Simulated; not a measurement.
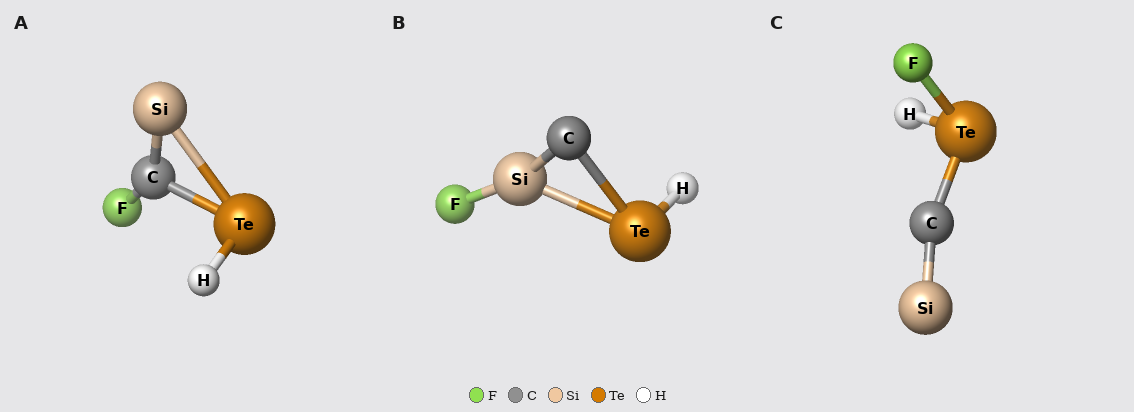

3 stationary structures of one formula. Geometries: PBE0-D4/def2-TZVP. Electronic energies: RHF-CCSD(T) (frozen core)/def2-TZVPP, without zero-point energy. No frequency run is at hand to confirm each as a minimum.

**Rank them by energy, lowest first.**

A is lowest (C1); B lies 58.7 kJ/mol above it (C1), C lies 111.4 kJ/mol above it (C1).

Timing: 3 timed runs behind this (CCSD(T)/def2-TZVPP; inputs of 5 atoms) took 67 to 73 s of wall time each, on 2 threads of Arm Neoverse V1. The hosts were shared, and the program was a development build.
